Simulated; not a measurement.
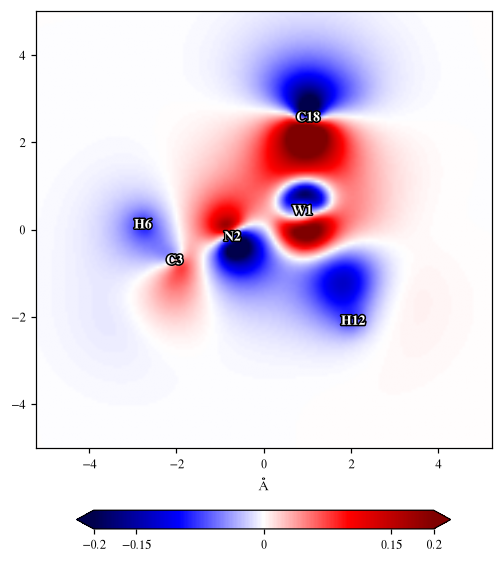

Figure. C6H17NW (W(NEt)Me4). The HOMO−1 on the plane of atoms N2, C3 and H6 (values in Å⁻³ᐟ²; the overall sign is arbitrary).

Geometry: PBE0-D4/def2-SVP; core potentials replace the inner electrons of W.

Method: RKS PBE0-D4/def2-TZVP.

```yaml
atoms:
  - { symbol: W, position_ang: [-0.3739, 0.3581, -0.5621] }
  - { symbol: N, position_ang: [-0.2798, 0.2747, 1.1618] }
  - { symbol: C, position_ang: [-0.1304, 0.1143, 2.5654] }
  - { symbol: C, position_ang: [0.9189, -0.9348, 2.9036] }
  - { symbol: H, position_ang: [0.1484, 1.0854, 3.0134] }
  - { symbol: H, position_ang: [-1.1033, -0.1675, 3.0077] }
  - { symbol: H, position_ang: [1.0180, -1.0395, 3.9946] }
  - { symbol: H, position_ang: [0.6400, -1.9118, 2.4827] }
  - { symbol: H, position_ang: [1.8974, -0.6521, 2.4887] }
  - { symbol: C, position_ang: [1.7263, 0.1546, -1.1646] }
  - { symbol: H, position_ang: [2.2329, -0.7308, -0.7589] }
  - { symbol: H, position_ang: [2.3008, 1.0493, -0.8784] }
  - { symbol: H, position_ang: [1.7543, 0.0786, -2.2668] }
  - { symbol: C, position_ang: [0.0265, 2.3347, -1.2678] }
  - { symbol: H, position_ang: [0.7931, 2.9023, -0.7215] }
  - { symbol: H, position_ang: [-0.9467, 2.8429, -1.0870] }
  - { symbol: H, position_ang: [0.2512, 2.3888, -2.3463] }
  - { symbol: C, position_ang: [-2.3363, -0.0060, -1.3403] }
  - { symbol: H, position_ang: [-2.3460, -0.2321, -2.4201] }
  - { symbol: H, position_ang: [-2.8655, 0.9586, -1.1847] }
  - { symbol: H, position_ang: [-2.9185, -0.7796, -0.8186] }
  - { symbol: C, position_ang: [-0.1189, -1.7418, -1.1109] }
  - { symbol: H, position_ang: [0.7618, -2.2303, -0.6744] }
  - { symbol: H, position_ang: [-0.0331, -1.8131, -2.2097] }
  - { symbol: H, position_ang: [-1.0173, -2.3028, -0.8059] }
```

Where does this orbital lie, and at what energy?

Answer. It lies mainly on W1 (about 25 %), C22 (about 15 %), C14 (about 15 %), N2 (about 10 %), C10 (about 10 %) and C18 (about 10 %). Its energy is −6.97 eV.

Cost: the PBE0-D4/def2-TZVP single point behind this (25 atoms in its input) took 2 s of wall time on one NVIDIA H100 GPU, with 2 threads of AMD EPYC 7R13. Launch command: `dft run in.yaml --threads 2 --pin off --events-out ev --progress --plain --max-ram 22528MiB --backend cuda --devices 0, --max-vram 18GiB`. The host and GPU were shared, so the time is rough. The program was a development build.
